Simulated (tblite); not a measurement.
**C6H11N2P: geometry relaxation**

System: C6H11N2P, SMILES CC(C)(C)c1n[nH]cp1.
Method: GFN2-xTB geometry optimisation, gas phase (tblite 0.8.0).

It belongs to a series of runs on one base structure; here: H replaced by tBu.

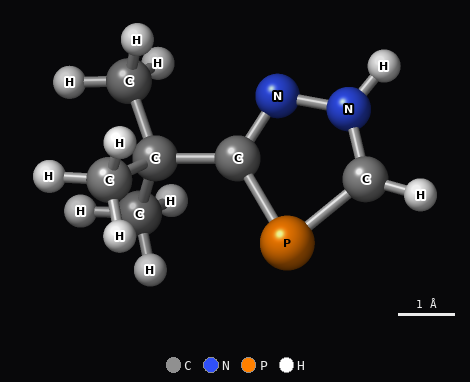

*The input geometry (ball-and-stick view, seen at a tilt).*

Bond lengths as drawn: C–C 1.53 to 1.55 Å, C–H 1.07 to 1.11 Å, C–N 1.35 to 1.37 Å, C–P 1.83 to 1.88 Å, H–N 1.01 Å and N–N 1.36 Å.

**Summary**

- outcome: converged
- total energy: −729.4759 eV
- hardware: 1 CPU thread, shared host
- peak memory: 0.18 GiB

**Input file**
```
{"job": {"kind": "relax", "xc": "GFN2-xTB", "basis": "xTB"}, "charge": 0, "multiplicity": 1}
C     -1.145200    -0.690400     1.426500
C     -0.714300    -0.223900     0.012500
C     -1.015500    -1.346800    -0.994500
C     -1.584500     1.001200    -0.363300
C      0.778100     0.119500     0.014400
N      1.184400     1.365900    -0.310600
N      2.539400     1.436100    -0.257800
C      3.200500     0.292300     0.094800
P      2.108900    -1.138300     0.418300
H     -0.927500     0.071600     2.187400
H     -2.236600    -0.876000     1.458300
H     -0.662100    -1.619200     1.733400
H     -0.705400    -1.058400    -1.996100
H     -2.096400    -1.550600    -1.041700
H     -0.529900    -2.276600    -0.741600
H     -1.349500     1.362500    -1.348100
H     -1.436700     1.826400     0.350800
H     -2.651200     0.733200    -0.342600
H      2.962200     2.329800    -0.467200
H      4.276200     0.252400     0.164000
```

The first line tells a small driver script what to run in tblite; the rest is the geometry in Å.

Launched with:
```bash
OMP_NUM_THREADS=1 python <driver script> task.json out
```

**Log**
```
step      E/eV     max force
  0    -728.94515    4.341
  1    -729.29319    2.029
  2    -729.37917    0.932
  3    -729.40013    0.403
  4    -729.41405    0.414
  5    -729.42685    0.632
  6    -729.44062    0.553
  7    -729.44890    0.271
  8    -729.45442    0.273
  9    -729.45829    0.208
 10    -729.46074    0.161
 11    -729.46224    0.115
 12    -729.46398    0.160
 13    -729.46661    0.224
 14    -729.46959    0.257
 15    -729.47156    0.156
 16    -729.47240    0.063
 17    -729.47284    0.056
 18    -729.47318    0.056
 19    -729.47340    0.040
 20    -729.47353    0.035
 21    -729.47363    0.033
 22    -729.47375    0.037
 23    -729.47387    0.026
 24    -729.47397    0.019
 25    -729.47405    0.021
 26    -729.47414    0.029
 27    -729.47424    0.033
 28    -729.47437    0.038
 29    -729.47457    0.038
 30    -729.47489    0.075
 31    -729.47530    0.090
 32    -729.47563    0.060
 33    -729.47577    0.019
 34    -729.47581    0.017
 35    -729.47584    0.020
 36    -729.47586    0.017
 37    -729.47587    0.007
```

**Trajectory as extended XYZ (Å, eV, eV/Å), 5 of the 38 frames kept, from step=0 to step=37**
```
20
Properties=species:S:1:pos:R:3:forces:R:3 step=0 energy=-728.94515
C    -1.1452   -0.6904    1.4265   -0.3520   0.1020   0.1260
C    -0.7143   -0.2239    0.0125   -0.0930   0.2120   0.3220
C    -1.0155   -1.3468   -0.9945   -0.3870   0.1870  -0.1580
C    -1.5845    1.0012   -0.3633   -0.0460  -0.0290   0.6730
C     0.7781    0.1195    0.0144    0.5780   0.6030  -0.2890
N     1.1844    1.3659   -0.3106    0.7940  -2.5690   0.7790
N     2.5394    1.4361   -0.2578   -0.7740  -1.6050   0.4300
C     3.2005    0.2923    0.0948   -1.6520  -1.0550   0.1610
P     2.1089   -1.1383    0.4183   -0.0220   4.2020  -1.0910
H    -0.9275    0.0716    2.1874    0.0250  -0.1630  -0.3260
H    -2.2366   -0.8760    1.4583    0.5420   0.1360  -0.1590
H    -0.6621   -1.6192    1.7334    0.1550   0.1080  -0.1870
H    -0.7054   -1.0584   -1.9961    0.1000   0.0580  -0.0070
H    -2.0964   -1.5506   -1.0417    0.3290   0.1680   0.1480
H    -0.5299   -2.2766   -0.7416    0.2970  -0.1600   0.1870
H    -1.3495    1.3625   -1.3481    0.1880   0.0810  -0.3090
H    -1.4367    1.8264    0.3508    0.0510  -0.3700  -0.2740
H    -2.6512    0.7332   -0.3426    0.3990  -0.0200   0.0210
H     2.9622    2.3298   -0.4672    0.0390  -0.1140   0.0250
H     4.2762    0.2524    0.1640   -0.1710   0.2270  -0.0720
20
Properties=species:S:1:pos:R:3:forces:R:3 step=9 energy=-729.45829
C    -1.1327   -0.6849    1.4180    0.0220  -0.0010  -0.0010
C    -0.7213   -0.2154    0.0192   -0.0410  -0.0160   0.0060
C    -1.0026   -1.3343   -0.9885    0.0260   0.0040   0.0140
C    -1.5618    1.0037   -0.3539    0.0030   0.0160  -0.0300
C     0.7435    0.1176    0.0071   -0.0180  -0.0670   0.0280
N     1.1587    1.3186   -0.2955    0.0720  -0.0090   0.0090
N     2.4775    1.3815   -0.2403    0.0780  -0.0080  -0.0010
C     3.1307    0.2505    0.1000    0.0360   0.2010  -0.0420
P     2.0401   -1.0429    0.3924   -0.0510  -0.0610   0.0090
H    -0.9054    0.0789    2.1586    0.0180  -0.0060   0.0080
H    -2.2048   -0.8698    1.4308    0.0170  -0.0590   0.0650
H    -0.6114   -1.6020    1.6883    0.0220   0.0240  -0.0030
H    -0.6811   -1.0385   -1.9848    0.0090  -0.0100  -0.0070
H    -2.0724   -1.5299   -1.0124    0.0160  -0.0860  -0.0360
H    -0.4812   -2.2485   -0.7087    0.0210   0.0260  -0.0060
H    -1.3051    1.3545   -1.3494    0.0040   0.0260   0.0170
H    -1.3989    1.8122    0.3517    0.0220   0.0320  -0.0080
H    -2.6120    0.7217   -0.3344   -0.0400   0.0960  -0.0350
H     2.9257    2.2623   -0.4543   -0.0460  -0.0100  -0.0010
H     4.2091    0.2754    0.1530   -0.1700  -0.0900   0.0130
20
Properties=species:S:1:pos:R:3:forces:R:3 step=18 energy=-729.47318
C    -1.1251   -0.6878    1.4229    0.0020   0.0020  -0.0090
C    -0.7412   -0.2129    0.0178   -0.0050  -0.0040  -0.0040
C    -0.9952   -1.3385   -0.9903    0.0030   0.0050   0.0070
C    -1.5608    1.0213   -0.3591   -0.0030  -0.0070  -0.0070
C     0.7237    0.1171    0.0080    0.0030  -0.0060   0.0010
N     1.1415    1.3171   -0.2940    0.0390   0.0080  -0.0040
N     2.4605    1.3799   -0.2405    0.0350  -0.0150   0.0070
C     3.1051    0.2467    0.1010    0.0220   0.0490  -0.0140
P     2.0138   -1.0469    0.3925   -0.0320  -0.0250   0.0050
H    -0.8925    0.0799    2.1582   -0.0170  -0.0010   0.0010
H    -2.1900   -0.9040    1.4682   -0.0020  -0.0130   0.0120
H    -0.5729   -1.5911    1.6794    0.0060   0.0150   0.0030
H    -0.6703   -1.0371   -1.9843   -0.0140  -0.0020   0.0030
H    -2.0556   -1.5776   -1.0275    0.0020  -0.0150   0.0000
H    -0.4442   -2.2333   -0.7023    0.0040   0.0150  -0.0130
H    -1.2848    1.3701   -1.3505    0.0000  -0.0040   0.0110
H    -1.3761    1.8264    0.3464   -0.0030   0.0000  -0.0020
H    -2.6210    0.7796   -0.3520   -0.0150   0.0070   0.0010
H     2.9006    2.2641   -0.4574    0.0080  -0.0370   0.0120
H     4.1794    0.2377    0.1606   -0.0360   0.0270  -0.0090
20
Properties=species:S:1:pos:R:3:forces:R:3 step=28 energy=-729.47437
C    -1.1255   -0.6868    1.4237    0.0020   0.0020  -0.0170
C    -0.7451   -0.2112    0.0173    0.0190   0.0030  -0.0040
C    -0.9952   -1.3380   -0.9912   -0.0010   0.0100   0.0120
C    -1.5646    1.0235   -0.3598    0.0050  -0.0150   0.0010
C     0.7214    0.1186    0.0071    0.0140   0.0130  -0.0040
N     1.1438    1.3176   -0.2953    0.0150   0.0130  -0.0020
N     2.4630    1.3761   -0.2405    0.0100  -0.0070   0.0070
C     3.1040    0.2429    0.1019    0.0040  -0.0050  -0.0030
P     2.0087   -1.0489    0.3922   -0.0070  -0.0050   0.0040
H    -0.9054    0.0864    2.1577   -0.0110  -0.0100  -0.0110
H    -2.1871   -0.9195    1.4705    0.0050  -0.0050  -0.0020
H    -0.5597   -1.5813    1.6823    0.0010   0.0170   0.0080
H    -0.6824   -1.0312   -1.9878   -0.0130  -0.0030   0.0160
H    -2.0528   -1.5916   -1.0211    0.0070  -0.0030   0.0070
H    -0.4303   -2.2260   -0.7089   -0.0010   0.0150  -0.0150
H    -1.2861    1.3704   -1.3512   -0.0050   0.0040   0.0140
H    -1.3783    1.8283    0.3463   -0.0050  -0.0060  -0.0150
H    -2.6260    0.7854   -0.3536    0.0040  -0.0030   0.0030
H     2.9150    2.2549   -0.4529   -0.0380   0.0010  -0.0030
H     4.1776    0.2412    0.1601   -0.0060  -0.0170   0.0040
20
Properties=species:S:1:pos:R:3:forces:R:3 step=37 energy=-729.47587
C    -1.1244   -0.6830    1.4212   -0.0010  -0.0010  -0.0010
C    -0.7438   -0.2057    0.0159    0.0020  -0.0020  -0.0020
C    -0.9946   -1.3330   -0.9907   -0.0010  -0.0030   0.0000
C    -1.5693    1.0244   -0.3605    0.0030   0.0010   0.0000
C     0.7225    0.1228    0.0055    0.0030   0.0000   0.0010
N     1.1516    1.3192   -0.2959    0.0020   0.0030   0.0020
N     2.4711    1.3701   -0.2386    0.0000  -0.0010   0.0030
C     3.1053    0.2329    0.1040    0.0010   0.0070   0.0000
P     2.0022   -1.0524    0.3928    0.0020  -0.0010   0.0010
H    -0.9407    0.1026    2.1514   -0.0020   0.0000  -0.0010
H    -2.1776   -0.9523    1.4566   -0.0030   0.0020   0.0020
H    -0.5320   -1.5551    1.6951    0.0020   0.0020   0.0010
H    -0.7176   -1.0140   -1.9935   -0.0030  -0.0030   0.0000
H    -2.0458   -1.6126   -0.9918   -0.0020   0.0010  -0.0020
H    -0.4011   -2.2083   -0.7297    0.0020   0.0000  -0.0030
H    -1.2956    1.3739   -1.3520    0.0010  -0.0020  -0.0010
H    -1.3874    1.8314    0.3436    0.0010   0.0010   0.0040
H    -2.6290    0.7792   -0.3518    0.0010   0.0020   0.0000
H     2.9227    2.2490   -0.4503   -0.0040  -0.0050  -0.0020
H     4.1785    0.2216    0.1660   -0.0050  -0.0010  -0.0020
```

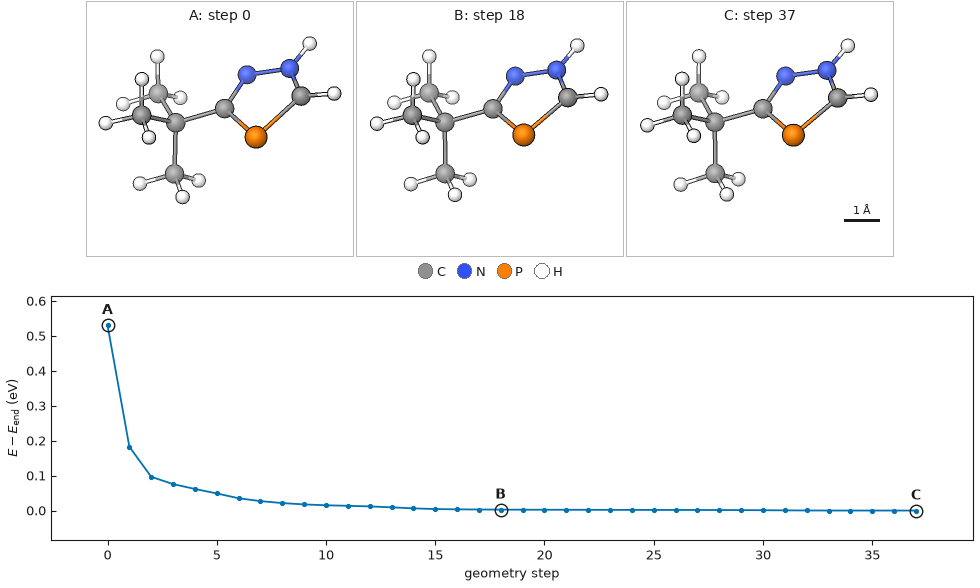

*Frames of the relaxation (ball-and-stick view, seen at a tilt) above the curves, on which the letters mark them (steps are counted from 0).*

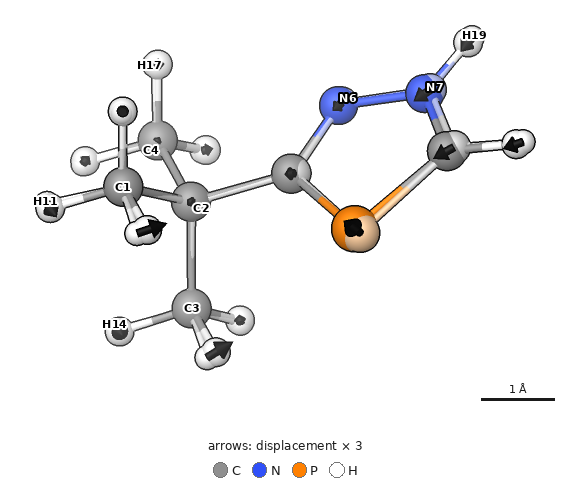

*Start (faint) and end (solid) with the displacements as black arrows, magnified 3 times (ball-and-stick view, seen at a tilt). The two geometries are laid on each other by the best rigid fit.*

After 37 geometry steps the energy has fallen by 0.531 eV. The largest force component goes from 4.2 to 0.007 eV/Å. The largest moves after the best rigid fit, 0.15 Å, are those of H12 and H15. Largest moves by element: H 0.15 Å, P 0.14 Å, C 0.11 Å, N 0.10 Å. Distances before and after: C8–P9 1.828 → 1.718 Å, C5–P9 1.875 → 1.780 Å, C5–N6 1.351 → 1.306 Å, N6–N7 1.358 → 1.322 Å. Among the angles that change: P9–C8–H20 123.7° → 128.6°, C5–P9–C8 82.0° → 86.0°, C2–C3–H15 112.8° → 110.2°. (Atoms are counted from 1 in the order of the input.)

Cost: the GFN2-xTB geometry optimisation behind this (20 atoms in its input) took 0.25 s (wall time) on one thread of Arm Neoverse V2. The machine was shared with other jobs.
